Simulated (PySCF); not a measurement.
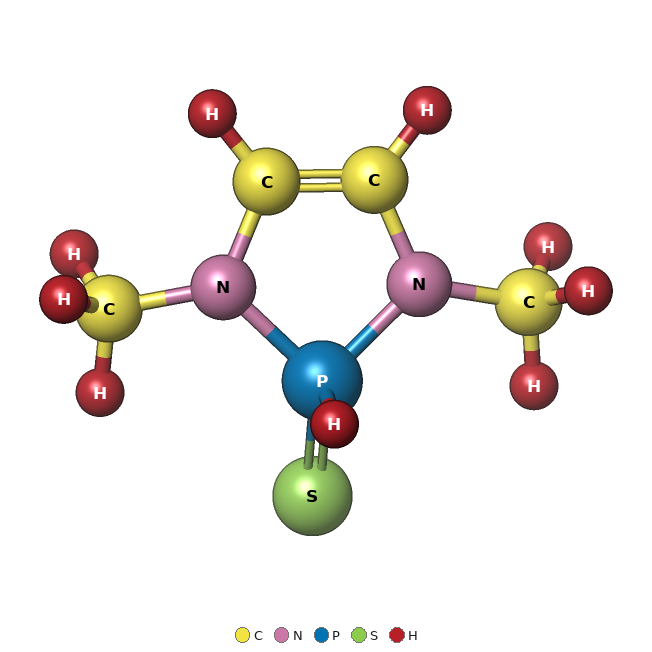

Computed geometry: GFN2-xTB optimisation. No frequency run is at hand to confirm it as a minimum. Properties computed with CAM-B3LYP/def2-SVPD, gas phase (PySCF 2.14.0). Excitations: vertical, linear response.

Computed properties:

The species is C₄H₉N₂PS (`CN1C=CN(C)[PH]1=S`).
- dipole moment: 3.71 D
- HOMO energy (Kohn–Sham orbital): −6.81 eV
- LUMO energy (Kohn–Sham orbital): 1.16 eV
- HOMO–LUMO gap: 7.97 eV
- mean static polarisability: 106.6 bohr³
- lowest vertical singlet excitation: 4.85 eV
- its oscillator strength: 0.041
- brightest of the 8 lowest singlets: 5.58 eV
- its oscillator strength: 0.06

The geometry is semi-empirical. Around P such bond lengths and angles can be off by a tenth of an ångström or more and by several degrees, and values that hang on the shape move with them.

Cost: the TDDFT CAM-B3LYP/def2-SVPD run behind this (17 atoms in its input) took 2.8 min (wall time) on one thread (processor not recorded).
